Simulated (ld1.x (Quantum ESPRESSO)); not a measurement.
# Pseudopotential generation for oxygen: PAW, PBEsol

Aim: build the potential from the settings below, then test how well it stands in for the atom: other configurations, scattering, ghost states and the plane-wave cutoff that it needs.

The numbers are computed with ld1.x (Quantum ESPRESSO) 7.5 (PBEsol, scalar-relativistic, spin-unpolarised reference atom).

### Step 1. The design

The settings as typed:

```json
{"element": "oxygen (O, Z = 8)", "type": "PAW", "frozen core": "[He]", "valence charge": "6", "reference configuration": "2s2 2p4", "partial waves": "2s (bound): rcut 0.65, rcutus 0.70 bohr; 2s channel at -0.65 Ry: rcut 0.65, rcutus 0.70 bohr; 2p (bound): rcut 1.15, rcutus 1.45 bohr; 2p channel at 3.65 Ry: rcut 1.15, rcutus 1.45 bohr; 3d channel at 0.5 Ry: rc 2.10 bohr", "local potential": "the d channel", "core correction": "a·sin(br)/r model core inside 0.70 bohr", "augmentation charge": "BESSEL, radius 0.70 bohr"}
```

An earlier all-electron run gives the scale for the radii.

All-electron outer shells of the reference configuration (PBEsol, scalar-relativistic, ld1.x):

```
shell  level (eV)  outermost node (bohr)  outermost maximum (bohr)
   1s     -512.77                      –                      0.13
   2s      -23.81                   0.28                      0.87
   2p       -8.97                      –                      0.82
```

### Step 2. Generation

Input file O.in:

```
 &input
   title='O', zed=8., rel=1, dft='PBESOL', iswitch=3,
   config='[He] 2s2 2p4 3d-2',
   nld=3, rlderiv=2.30, eminld=-4.0, emaxld=5.0, deld=0.02
 /
 &inputp
   pseudotype=3, lpaw=.true., tm=.true., lloc=2,
   nlcc=.true., rcore=0.70,
   which_augfun='BESSEL', rmatch_augfun=0.70,
   file_pseudopw='O.UPF', file_wfcaegen='ae.wfc', file_wfcncgen='nc.wfc', file_beta='beta', file_chi='chi', file_wfcusgen='us.wfc'
 /
5
2S  1  0   2.00   0.00  0.65  0.70  0.0
2S  1  0   0.00  -0.65  0.65  0.70  0.0
2P  2  1   4.00   0.00  1.15  1.45  0.0
2P  2  1   0.00   3.65  1.15  1.45  0.0
3D  3  2  -2.00   0.50  2.10  2.10  0.0
 &test
   configts(1)='2s2 2p4'
 /
```

Started as:

```sh
$ ld1.x < O.in > O.out
```

The output, O.out (without the banner and most projector matrices):

```text
     Program LD1 v.7.5
     --------------------------- All-electron run ----------------------------

     O
     scalar relativistic calculation

     atomic number is  8.00
     dft =PBESOL   lsd =0 sic =0 latt =0  beta=0.20 tr2=1.0E-14
     Exchange-correlation= PBESOL
                           (   1   4  10   8   0   0   0)
     mesh =1095 r(mesh) =  99.04343 a.u. xmin = -7.00 dx = 0.01250
     1 Ry =  13.60569312 eV, c = 137.03599908

     n l     nl                  e(Ry)          e(Ha)          e(eV)
     1 0     1S 1( 2.00)       -37.6881       -18.8440      -512.7722
     2 0     2S 1( 2.00)        -1.7499        -0.8749       -23.8085
     2 1     2P 1( 4.00)        -0.6596        -0.3298        -8.9741

     final scf error:  7.2E-15 reached in  21 iterations

     Etot =    -149.497955 Ry,     -74.748978 Ha,   -2034.023303 eV

     Ekin =     149.220136 Ry,      74.610068 Ha,    2030.243383 eV
     Encl =    -355.466522 Ry,    -177.733261 Ha,   -4836.368412 eV
     Eh   =      72.766102 Ry,      36.383051 Ha,     990.033250 eV
     Exc  =     -16.017671 Ry,      -8.008836 Ha,    -217.931523 eV

     normalization and overlap integrals

     s(1S/1S) =  1.000000  <r> =   0.1999  <r2> =    0.0540  r(max) =   0.1298
     s(2S/2S) =  1.000000  <r> =   1.1424  <r2> =    1.5888  r(max) =   0.8677
     s(2P/2P) =  1.000000  <r> =   1.2653  <r2> =    2.1329  r(max) =   0.8151

     ------------------------ End of All-electron run ------------------------

     --------------------- Generating PAW atomic setup --------------------

      Generating local pot.: lloc=2, matching radius rcloc =   2.1000

      Computing core charge for nlcc:

       r > 0.70 : true rho core
       r < 0.70 : rho core = a sin(br)/r    a=   0.25  b=   4.01

      Integrated core pseudo-charge :   0.05
      Wfc-us  2S rcutus= 0.702  Estimated cut-off energy=    85.68 Ry
      Wfc-us  2S rcutus= 0.702  Estimated cut-off energy=    87.16 Ry
      Wfc-us  2P rcutus= 1.449  Estimated cut-off energy=    37.35 Ry
      Wfc-us  2P rcutus= 1.449  Estimated cut-off energy=    75.79 Ry

     Required augmentation: BESSEL   radius:    0.700000
     Suggested rho cutoff for augmentation: 110.71 Ry

     Estimated PAW energy =  -40.635637 Ryd

     The PAW screened D coefficients
     0.04404     0.05102     0.00000     0.00000
     0.05102     0.06322     0.00000     0.00000
     0.00000     0.00000    -1.09191    -1.15825
     0.00000     0.00000    -1.15825    -4.09829

     The PAW descreened D coefficients (US)
     0.22643     0.25494     0.00000     0.00000
     0.25494     0.29093     0.00000     0.00000
     0.00000     0.00000     0.20606    -1.24578
     0.00000     0.00000    -1.24578    -5.41620

     ------------------- End of pseudopotential generation -------------------

     [... the all-electron block is printed once more ...]


     Computing logarithmic derivative in   2.28606
     Computing logarithmic derivative in   2.28606
     Computing the partial wave expansion
     R is outside the sphere for l=    0 j= 0.00
     R is outside the sphere for l=    0 j= 0.00
     R is outside the sphere for l=    1 j= 0.00
     R is outside the sphere for l=    1 j= 0.00
       no projector for channel:   2

     ---------------------- Testing the pseudopotential ----------------------

     O
     scalar relativistic calculation

     atomic number is  8.00   valence charge is  6.00
     dft = SLA  PW   PSX  PSC   lsd =0 sic =0 latt =0  beta=0.20 tr2=1.0E-14
     mesh =1095 r(mesh) =  99.04343 xmin = -7.00 dx = 0.01250

     n l     nl             e AE (Ry)        e PS (Ry)    De AE-PS (Ry)
     1 0     2S   1( 2.00)       -1.74989       -1.74989       -0.00000
     2 1     2P   1( 4.00)       -0.65958       -0.65958       -0.00000

     eps = 4.4E-15  iter =  3

     Etot =    -149.497955 Ry,     -74.748978 Ha,   -2034.023303 eV
     Etotps =   -40.635635 Ry,     -20.317818 Ha,    -552.875984 eV

     Ekin =      33.118456 Ry,      16.559228 Ha,     450.599554 eV
     Encl =     -85.061129 Ry,     -42.530564 Ha,   -1157.315614 eV
     Ehrt =      27.324707 Ry,      13.662354 Ha,     371.771583 eV
     Ecxc =     -16.017670 Ry,      -8.008835 Ha,    -217.931506 eV
     (Ecc =      -0.031650 Ry,      -0.015825 Ha,      -0.430615 eV)

     ---------------------- End of pseudopotential test ----------------------
```

Run time: 1.4 s. Hardware: 1 thread of Neoverse-V2, shared host. (Generation and the later configuration tests together.)

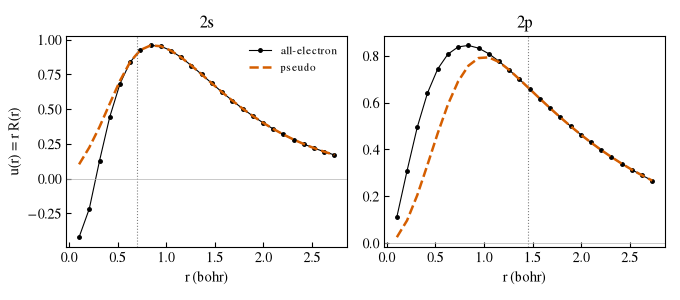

All-electron and pseudo partial waves (2s, 2p), with the matching radii dotted. The curves join 26 sampled radii.

### Step 3. Configuration tests

Input file O.test.in:

```
 &input
   title='O', zed=8., rel=1, dft='PBESOL', iswitch=2,
   config='[He] 2s2 2p4 3d-2'
 /
 &test
   file_pseudo='O.UPF', nconf=8,
   configts(1)='2s2 2p4',
   configts(2)='2s2 2p3',
   configts(3)='2s2 2p2',
   configts(4)='2s2 2p1',
   configts(5)='2s1 2p4',
   configts(6)='2s1 2p5',
   configts(7)='2s2 2p0',
   configts(8)='2s2 2p4.3'
 /
```

Started as:

```sh
$ ld1.x < O.test.in > O.test.out
```

O.test.out, the pseudopotential blocks, each with the warnings that came before it:

```text
     ---------------------- Testing the pseudopotential ----------------------

     O
     scalar relativistic calculation

     atomic number is  8.00   valence charge is  6.00
     dft =SLA  PW   PSX  PSC   lsd =0 sic =0 latt =0  beta=0.20 tr2=1.0E-14
     mesh =1095 r(mesh) =  99.04343 xmin = -7.00 dx = 0.01250

     n l     nl             e AE (Ry)        e PS (Ry)    De AE-PS (Ry)
     1 0     2S   1( 2.00)       -1.74989       -1.74989       -0.00000
     2 1     2P   1( 4.00)       -0.65958       -0.65958       -0.00000

     eps = 4.5E-15  iter =  3

     Etot =    -149.497955 Ry,     -74.748978 Ha,   -2034.023303 eV
     Etotps =   -40.635635 Ry,     -20.317818 Ha,    -552.875984 eV

     Ekin =      33.118456 Ry,      16.559228 Ha,     450.599554 eV
     Encl =     -85.061129 Ry,     -42.530564 Ha,   -1157.315614 eV
     Ehrt =      27.324707 Ry,      13.662354 Ha,     371.771583 eV
     Ecxc =     -16.017670 Ry,      -8.008835 Ha,    -217.931506 eV
     (Ecc =      -0.031650 Ry,      -0.015825 Ha,      -0.430615 eV)

     ---------------------- End of pseudopotential test ----------------------

     ---------------------- Testing the pseudopotential ----------------------

     O
     [...]
     n l     nl             e AE (Ry)        e PS (Ry)    De AE-PS (Ry)
     1 0     2S   1( 2.00)       -2.90197       -2.90719        0.00522  !
     2 1     2P   1( 3.00)       -1.79058       -1.74471       -0.04587  !

     eps = 8.4E-15  iter = 29

     Etot =    -148.295550 Ry,     -74.147775 Ha,   -2017.663744 eV
     Etotps =   -39.457748 Ry,     -19.728874 Ha,    -536.850008 eV
     dEtot_ae =       1.202405 Ry
     dEtot_ps =       1.177887 Ry,   Delta E=       0.024518 Ry

     [...]
     ---------------------- End of pseudopotential test ----------------------

     ---------------------- Testing the pseudopotential ----------------------

     O
     [...]
     n l     nl             e AE (Ry)        e PS (Ry)    De AE-PS (Ry)
     1 0     2S   1( 2.00)       -4.27257       -4.29276        0.02019  !
     2 1     2P   1( 2.00)       -3.16857       -3.10779       -0.06078  !

     eps = 6.2E-15  iter = 45

     Etot =    -145.834981 Ry,     -72.917491 Ha,   -1984.186004 eV
     Etotps =   -37.053639 Ry,     -18.526820 Ha,    -504.140447 eV
     dEtot_ae =       3.662974 Ry
     dEtot_ps =       3.581996 Ry,   Delta E=       0.080978 Ry

     [...]
     ---------------------- End of pseudopotential test ----------------------

     Warning: n=1, l=0 expected 0 nodes, found 1
     Warning: n=2, l=1 expected 0 nodes, found 1
     ---------------------- Testing the pseudopotential ----------------------

     O
     [...]
     n l     nl             e AE (Ry)        e PS (Ry)    De AE-PS (Ry)
     1 0     2S   1( 2.00)       -5.82339       -5.87079        0.04739  !
     2 1     2P   1( 1.00)       -4.75965       -4.73100       -0.02865  !

     eps = 8.9E-15  iter = 39

     Etot =    -141.887600 Ry,     -70.943800 Ha,   -1930.479141 eV
     Etotps =   -33.155534 Ry,     -16.577767 Ha,    -451.104024 eV
     dEtot_ae =       7.610356 Ry
     dEtot_ps =       7.480101 Ry,   Delta E=       0.130254 Ry

     [...]
     ---------------------- End of pseudopotential test ----------------------

     ---------------------- Testing the pseudopotential ----------------------

     O
     [...]
     n l     nl             e AE (Ry)        e PS (Ry)    De AE-PS (Ry)
     1 0     2S   1( 1.00)       -2.91279       -2.91337        0.00058
     2 1     2P   1( 4.00)       -1.79903       -1.80346        0.00443

     eps = 8.0E-15  iter = 33

     Etot =    -147.182954 Ry,     -73.591477 Ha,   -2002.526110 eV
     Etotps =   -38.320682 Ry,     -19.160341 Ha,    -521.379436 eV
     dEtot_ae =       2.315001 Ry
     dEtot_ps =       2.314954 Ry,   Delta E=       0.000047 Ry

     [...]
     ---------------------- End of pseudopotential test ----------------------

     ---------------------- Testing the pseudopotential ----------------------

     O
     [...]
     n l     nl             e AE (Ry)        e PS (Ry)    De AE-PS (Ry)
     1 0     2S   1( 1.00)       -1.78405       -1.70677       -0.07727  !
     2 1     2P   1( 5.00)       -0.69081       -0.92038        0.22957  !

     eps = 3.5E-15  iter = 82

     Etot =    -148.406165 Ry,     -74.203082 Ha,   -2019.168736 eV
     Etotps =   -39.637917 Ry,     -19.818959 Ha,    -539.301336 eV
     dEtot_ae =       1.091791 Ry
     dEtot_ps =       0.997718 Ry,   Delta E=       0.094072 Ry

     [...]
     ---------------------- End of pseudopotential test ----------------------

     ---------------------- Testing the pseudopotential ----------------------

     O
     [...]
     n l     nl             e AE (Ry)        e PS (Ry)    De AE-PS (Ry)
     1 0     2S   1( 2.00)       -7.52500       -7.59625        0.07125  !
     2 1     2P   1( 0.00)       -6.53515       -6.61969        0.08454  !

     eps = 9.1E-15  iter = 24

     Etot =    -136.254310 Ry,     -68.127155 Ha,   -1853.834330 eV
     Etotps =   -27.504594 Ry,     -13.752297 Ha,    -374.219064 eV
     dEtot_ae =      13.243645 Ry
     dEtot_ps =      13.131041 Ry,   Delta E=       0.112604 Ry

     [...]
     ---------------------- End of pseudopotential test ----------------------

     ---------------------- Testing the pseudopotential ----------------------

     O
     [...]
     n l     nl             e AE (Ry)        e PS (Ry)    De AE-PS (Ry)
     1 0     2S   1( 2.00)       -1.45769       -1.44963       -0.00806  !
     2 1     2P   1( 4.30)       -0.37777       -0.39135        0.01358  !

     eps = 7.1E-15  iter = 29

     Etot =    -149.652787 Ry,     -74.826394 Ha,   -2036.129901 eV
     Etotps =   -40.792627 Ry,     -20.396313 Ha,    -555.011961 eV
     dEtot_ae =      -0.154832 Ry
     dEtot_ps =      -0.156991 Ry,   Delta E=       0.002159 Ry

     [...]
     ---------------------- End of pseudopotential test ----------------------
```

Excitation and ionisation energies from 2s2 2p4, with the error of the potential. A star marks tests that logged a warning.

| valence configuration | charge | ΔE all-electron (eV) | error AE − PS (meV) |
| --- | --- | --- | --- |
| 2s2 2p3 | +1 | 16.360 | +334 |
| 2s2 2p2 | +2 | 49.837 | +1102 |
| 2s2 2p1 * | +3 | 103.544 | +1772 |
| 2s1 2p4 | +1 | 31.497 | +0.6 |
| 2s1 2p5 | 0 | 14.855 | +1280 |
| 2s2 2p0 | +4 | 180.189 | +1532 |
| 2s2 2p4.3 | -0.3 | -2.107 | +29 |

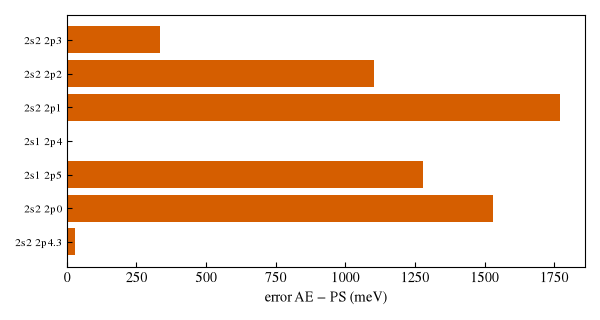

Error of the potential in each test configuration.

### Step 4. Does it scatter like the atom?

Taken from the files of the generation run. The phase is arctan(r·u′/u) with u = r·R, unwrapped, with energies in Ry. A pole is an energy at which the radial function vanishes at the test radius. The pseudo phase is shifted by a multiple of π to meet the all-electron one at the reference energy. Levels narrower than the energy grid can be missing from the poles. Left out: s, where the overlap operator is not positive , so their phases aren't trusted. The last column is the largest difference on the grid between −1 and +1 Ry.

| channel | radius (bohr) | reference (Ry) | poles AE | poles PS | window around the reference with phases within 0.05 rad (Ry) | largest difference near zero (rad) |
| --- | --- | --- | --- | --- | --- | --- |
| p | 2.29 | -0.66 | -0.34 | -0.34 | the whole range | 0.000 |
| d | 2.29 | 0.50 | 4.23 | 4.31 | the whole range | 0.000 |

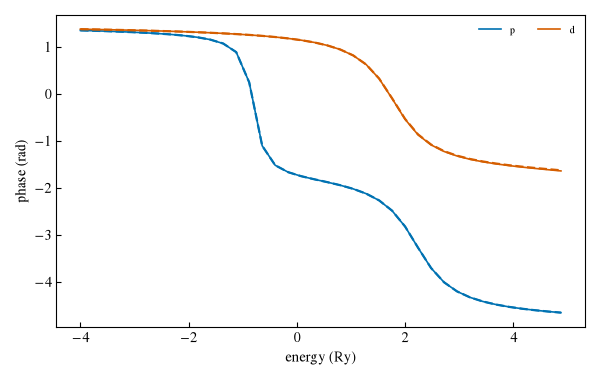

All-electron (solid) and pseudo (dashed) phases against energy.

### Step 5. Plane-wave convergence, by spherical Bessel functions

This step uses the generator's waves and projectors in a separate script. Basis: spherical Bessel functions vanishing at 20 bohr, q² up to the cutoff; potential fixed at the reference.

No cutoffs are read. The overlap operator is not positive in s (lowest eigenvalue -17.552), so the test is not defined there. The ghost test is not conclusive.

### Step 6. Outcome

| quantity | value |
| --- | --- |
| cutoffs | not determined |
| bound ghosts | not determined |
| largest test error (AE − PS) | +1772 meV, for 2s2 2p1 (this test logged a warning) |
| largest phase difference near zero energy, channels read | 0.000 rad |
| lowest eigenvalue of the overlap (Bessel basis) | -17.552 (s) |

What this shows: The overlap operator is not positive definite in s, so a plane-wave run would break down once the basis is large enough. By total energies transferability is poor: the largest error is 1772 meV on 103.5 eV, for 2s2 2p1. That test lies far up in energy; among those under 40 eV, nearer to bonding, the largest error is 1280 meV. No cutoffs are read. Ghosts could not be judged. Near zero energy the phases of the channels with partial waves that could be evaluated agree within 0.001 rad. These are tests on the free atom; a crystal test is still owed.
